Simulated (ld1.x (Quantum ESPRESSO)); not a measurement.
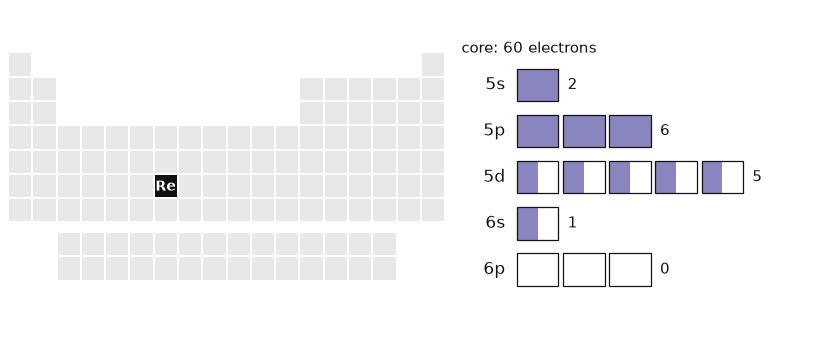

Left, the place of rhenium in the periodic table; right, the valence shells of the reference configuration: a box for each of the 2l + 1 orbitals, shaded by the share of the shell that is filled, with the electron count at the right.

Re: pseudopotential generation

Rhenium (Re, Z = 75), core [Kr] 4d10 4f14, reference valence 5s2 5p6 5d5 6s1 6p0 (an ion of charge +1), valence charge 15. Level asked for: PAW potential, LDA (PZ), fully relativistic, made with ld1.x (Quantum ESPRESSO) 7.5.

**Input**
```
 &input
   title='Re', zed=75., rel=2, dft='PZ', iswitch=3,
   config='[Xe] 4f14 5d5 6s1 6p0', rel_dist='average',
   nld=5, rlderiv=2.45, eminld=-9.0, emaxld=5.0, deld=0.04
 /
 &inputp
   pseudotype=3, lpaw=.true., tm=.true., lloc=-1, rcloc=2.15,
   nlcc=.true., new_core_ps=.true., rcore=1.60,
   which_augfun='PSQ', rmatch_augfun=1.00,
   file_pseudopw='Re.UPF', file_wfcaegen='ae.wfc', file_wfcncgen='nc.wfc', file_beta='beta', file_chi='chi', file_wfcusgen='us.wfc'
 /
6
5S  1  0   2.00   0.00  1.35  1.70  0.0
6S  2  0   1.00   0.00  1.35  1.70  0.0
5P  2  1   6.00   0.00  1.75  2.25  0.0
6P  3  1   0.00   0.00  1.75  2.25  0.0
5D  3  2   5.00   0.00  1.70  2.25  0.0
5D  3  2   0.00   1.55  1.70  2.25  0.0
 &test
   configts(1)='5s2 5p6 5d5 6s1 6p0'
 /
```

Command:
```bash
ld1.x < Re.in > Re.out
```

**Output**
```
     Program LD1 v.7.5
     --------------------------- All-electron run ----------------------------

     Re
     dirac relativistic calculation

     atomic number is 75.00
     dft =PZ   lsd =0 sic =0 latt =0  beta=0.20 tr2=1.0E-14
     Exchange-correlation= PZ
                           (   1   1   0   0   0   0   0)
     mesh =1275 r(mesh) = 100.23444 a.u. xmin = -7.00 dx = 0.01250
     1 Ry =  13.60569312 eV, c = 137.03599908

     n l j   nl                  e(Ry)          e(Ha)          e(eV)
     Spin orbit split results
     1 0 0.5 1S 1( 2.00)     -5255.9992     -2627.9996    -71511.5121
     2 0 0.5 2S 1( 2.00)      -911.2155      -455.6078    -12397.7188
     2 1 0.5 2P 1( 2.00)      -872.1286      -436.0643    -11865.9136
     2 1 1.5 2P 1( 4.00)      -766.4165      -383.2083    -10427.6283
     3 0 0.5 3S 1( 2.00)      -211.3554      -105.6777     -2875.6366
     3 1 0.5 3P 1( 2.00)      -193.8864       -96.9432     -2637.9584
     3 1 1.5 3P 1( 4.00)      -170.9352       -85.4676     -2325.6925
     4 0 0.5 4S 1( 2.00)       -44.5111       -22.2555      -605.6043
     4 1 0.5 4P 1( 2.00)       -37.2277       -18.6138      -506.5086
     4 1 1.5 4P 1( 4.00)       -31.8553       -15.9277      -433.4140
     3 2 1.5 3D 1( 4.00)      -141.5228       -70.7614     -1925.5157
     3 2 2.5 3D 1( 6.00)      -136.5372       -68.2686     -1857.6835
     5 0 0.5 5S 1( 2.00)        -6.8458        -3.4229       -93.1418
     5 1 0.5 5P 1( 2.00)        -4.6359        -2.3180       -63.0749
     5 1 1.5 5P 1( 4.00)        -3.8205        -1.9102       -51.9805
     4 2 1.5 4D 1( 4.00)       -19.8821        -9.9411      -270.5103
     4 2 2.5 4D 1( 6.00)       -18.8896        -9.4448      -257.0055
     4 3 2.5 4F 1( 6.00)        -3.8009        -1.9005       -51.7142
     4 3 3.5 4F 1( 8.00)        -3.6160        -1.8080       -49.1983
     5 2 1.5 5D 1( 2.00)        -1.0125        -0.5062       -13.7756
     5 2 2.5 5D 1( 3.00)        -0.9438        -0.4719       -12.8406
     6 0 0.5 6S 1( 1.00)        -0.9555        -0.4777       -13.0000
     6 1 0.5 6P 1( 0.00)        -0.5760        -0.2880        -7.8367
     6 1 1.5 6P 1( 0.00)        -0.5088        -0.2544        -6.9233
     Averaged results
     1 0     1S 1( 2.00)     -5255.9992     -2627.9996    -71511.5121
     2 0     2S 1( 2.00)      -911.2155      -455.6078    -12397.7188
     2 1     2P 1( 6.00)      -801.6539      -400.8269    -10907.0567
     3 0     3S 1( 2.00)      -211.3554      -105.6777     -2875.6366
     3 1     3P 1( 6.00)      -178.5856       -89.2928     -2429.7812
     4 0     4S 1( 2.00)       -44.5111       -22.2555      -605.6043
     4 1     4P 1( 6.00)       -33.6461       -16.8231      -457.7789
     3 2     3D 1(10.00)      -138.5314       -69.2657     -1884.8164
     5 0     5S 1( 2.00)        -6.8458        -3.4229       -93.1418
     5 1     5P 1( 6.00)        -4.0923        -2.0462       -55.6786
     4 2     4D 1(10.00)       -19.2866        -9.6433      -262.4074
     4 3     4F 1(14.00)        -3.6953        -1.8476       -50.2765
     5 2     5D 1( 5.00)        -0.9713        -0.4856       -13.2146
     6 0     6S 1( 1.00)        -0.9555        -0.4777       -13.0000
     6 1     6P 1( 0.00)        -0.5312        -0.2656        -7.2277

     final scf error:  6.2E-15 reached in  31 iterations

     Etot =  -33415.542976 Ry,  -16707.771488 Ha, -454641.623269 eV

     Ekin =   37788.267820 Ry,   18894.133910 Ha,  514135.575614 eV
     Encl =  -83581.513078 Ry,  -41790.756539 Ha,-1137184.417696 eV
     Eh   =   13023.624166 Ry,    6511.812083 Ha,  177195.433755 eV
     Exc  =    -645.921885 Ry,    -322.960942 Ha,   -8788.214943 eV

     normalization and overlap integrals

     s(1S/1S) =  1.000000  <r> =   0.0180  <r2> =    0.0004  r(max) =   0.0112
     s(2S/2S) =  1.000000  <r> =   0.0756  <r2> =    0.0068  r(max) =   0.0644
     s(2P/2P) =  1.000000  <r> =   0.0625  <r2> =    0.0049  r(max) =   0.0483
     s(2P/2P) =  1.000000  <r> =   0.0706  <r2> =    0.0061  r(max) =   0.0547
     s(3S/3S) =  1.000000  <r> =   0.1971  <r2> =    0.0445  r(max) =   0.1818
     s(3P/3P) =  1.000000  <r> =   0.1871  <r2> =    0.0408  r(max) =   0.1708
     s(3P/3P) =  1.000000  <r> =   0.2020  <r2> =    0.0474  r(max) =   0.1841
     s(4S/4S) =  1.000000  <r> =   0.4407  <r2> =    0.2195  r(max) =   0.4148
     s(4P/4P) =  1.000000  <r> =   0.4451  <r2> =    0.2258  r(max) =   0.4148
     s(4P/4P) =  1.000000  <r> =   0.4788  <r2> =    0.2609  r(max) =   0.4415
     s(3D/3D) =  1.000000  <r> =   0.1765  <r2> =    0.0366  r(max) =   0.1451
     s(3D/3D) =  1.000000  <r> =   0.1811  <r2> =    0.0384  r(max) =   0.1488
     s(5S/5S) =  1.000000  <r> =   1.0359  <r2> =    1.2062  r(max) =   0.9347
     s(5P/5P) =  1.000000  <r> =   1.1361  <r2> =    1.4629  r(max) =   1.0075
     s(5P/5P) =  1.000000  <r> =   1.2395  <r2> =    1.7433  r(max) =   1.0860
     s(4D/4D) =  1.000000  <r> =   0.4936  <r2> =    0.2825  r(max) =   0.4361
     s(4D/4D) =  1.000000  <r> =   0.5051  <r2> =    0.2956  r(max) =   0.4471
     s(4F/4F) =  1.000000  <r> =   0.5761  <r2> =    0.4128  r(max) =   0.4148
     s(4F/4F) =  1.000000  <r> =   0.5849  <r2> =    0.4261  r(max) =   0.4200
     s(5D/5D) =  1.000000  <r> =   1.8130  <r2> =    3.9092  r(max) =   1.3945
     s(5D/5D) =  1.000000  <r> =   1.8829  <r2> =    4.2227  r(max) =   1.4478
     s(6S/6S) =  1.000000  <r> =   2.8476  <r2> =    9.1418  r(max) =   2.4781
     s(6P/6P) =  1.000000  <r> =   3.5303  <r2> =   14.1369  r(max) =   3.0268
     s(6P/6P) =  1.000000  <r> =   3.8360  <r2> =   16.6622  r(max) =   3.3036

     ------------------------ End of All-electron run ------------------------

     --------------------- Generating PAW atomic setup --------------------

      Generating local potential from pseudized AE potential:
      Matching radius rcloc =   2.1500

      Local pseudo, rcloc= 2.133 Estimated cut-off energy=     5.29 Ry

      Computing core charge for nlcc:

       r > 1.60 : true rho core
      Core charge pseudized with two Bessel functions
      Integrated core pseudo-charge :   2.75

     Fully relativistic calculation: |psi|^2

     Wfc 5S LC norm =  0.99954048 SC norm =  0.00045950 missing  0.00000003
     Speed at rcutus      0.741 a.u.,  v/c =  0.005407,  (v/c)^2 = -0.00002923

     Wfc 6S LC norm =  0.99993776 SC norm =  0.00005872 missing  0.00000352
     Speed at rcutus      0.742 a.u.,  v/c =  0.005412,  (v/c)^2 =  0.00002929

     Wfc 5P LC norm =  0.99961853 SC norm =  0.00038142 missing  0.00000005
     Speed at rcutus      0.343 a.u.,  v/c =  0.002505,  (v/c)^2 = -0.00000627

     Wfc 5P LC norm =  0.99967588 SC norm =  0.00032383 missing  0.00000029
     Speed at rcutus      0.379 a.u.,  v/c =  0.002769,  (v/c)^2 = -0.00000767

     Wfc 6P LC norm =  0.99996052 SC norm =  0.00003897 missing  0.00000051
     Speed at rcutus      0.610 a.u.,  v/c =  0.004451,  (v/c)^2 =  0.00001981

     Wfc 6P LC norm =  0.99996610 SC norm =  0.00002891 missing  0.00000499
     Speed at rcutus      0.509 a.u.,  v/c =  0.003713,  (v/c)^2 =  0.00001378

     Wfc 5D LC norm =  0.99984598 SC norm =  0.00015396 missing  0.00000006
     Speed at rcutus      0.607 a.u.,  v/c =  0.004429,  (v/c)^2 =  0.00001962

     Wfc 5D LC norm =  0.99985707 SC norm =  0.00013866 missing  0.00000427
     Speed at rcutus      0.642 a.u.,  v/c =  0.004687,  (v/c)^2 =  0.00002197
      Wfc-us  5S rcutus= 1.703  Estimated cut-off energy=    19.23 Ry
      Wfc-us  6S rcutus= 1.703  Estimated cut-off energy=    38.86 Ry
      Wfc-us  5P rcutus= 2.242  Estimated cut-off energy=    17.76 Ry
      Wfc-us  5P rcutus= 2.242  Estimated cut-off energy=    17.45 Ry
      Wfc-us  6P rcutus= 2.242  Estimated cut-off energy=    13.64 Ry
      Wfc-us  6P rcutus= 2.242  Estimated cut-off energy=    32.78 Ry
      Wfc-us  5D rcutus= 2.242  Estimated cut-off energy=    23.19 Ry
      Wfc-us  5D rcutus= 2.242  Estimated cut-off energy=    23.10 Ry
      Wfc-us  5D rcutus= 2.242  Estimated cut-off energy=    42.04 Ry
      Wfc-us  5D rcutus= 2.242  Estimated cut-off energy=    41.56 Ry

     Required augmentation: PSQ   radius:    1.000000

     Q pseudized with Bessel functions
     Expected ecutrho=     365.1508 due to l1=  0   l2=  2

 %%%%%%%%%%%%%%%%%%%%%%%%%%%%%%%%%%%%%%%%%%%%%%%%%%%%%%%%%%%%%%%%%%%%%%%%%%%%%%
     Error in routine new_paw_hamiltonian (1):
     negative rho
 %%%%%%%%%%%%%%%%%%%%%%%%%%%%%%%%%%%%%%%%%%%%%%%%%%%%%%%%%%%%%%%%%%%%%%%%%%%%%%

     stopping ...
```

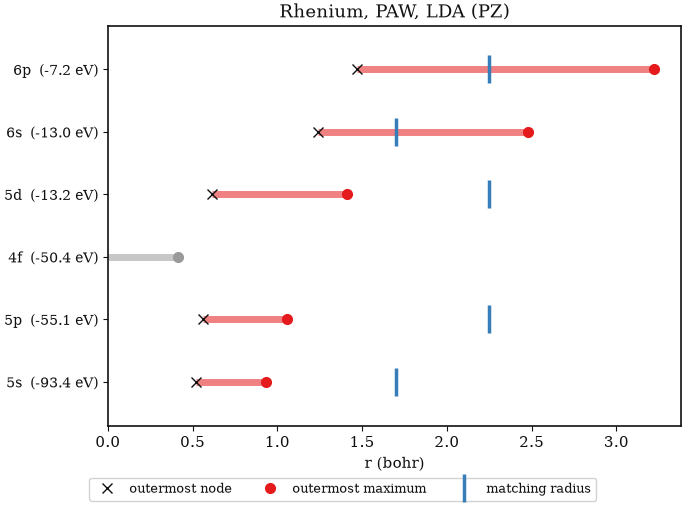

Outer shells of the all-electron reference atom: each bar runs from the outermost node (or the nucleus) to the outermost maximum of u(r); the tick is the radius chosen for the pseudo-wave. Shells without a tick have no pseudo-wave of their own. Levels, nodes and maxima are from ld1.x, scalar-relativistic.

- Radii against the shells: 5s: 1.70 bohr, outside the maximum; 5p: 2.25 bohr, outside the maximum; 5d: 2.25 bohr, outside the maximum; 6s: 1.70 bohr, between node and maximum; 6p: 2.25 bohr, between node and maximum.

**Outcome**

- outcome: ended with an error
- hardware: 1 CPU thread, shared host
- wall time: 0.74 s

**What went wrong**

The generator stopped with the message “new_paw_hamiltonian: negative rho”. In words: the spherical valence density built from the smooth waves and the augmentation charge turned negative at some radius.
